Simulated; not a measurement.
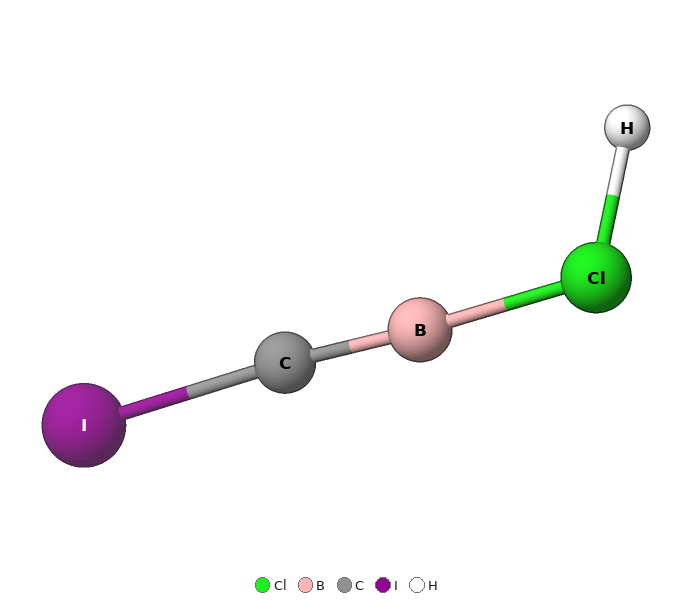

The computed structure is the end point of a PBE-D4/def2-SVP optimisation. No frequency run is at hand to confirm it as a minimum. Properties computed with RKS PBE-D4/def2-SVP, core potentials on I.

What does the calculation give?

The species is CHBClI.
- dipole moment: 4.38 D

The run behind this (5 atoms in its input) took 29 s of wall time on 2 threads of Arm Neoverse V1. The host was shared, so the time is rough. The program was a development build.
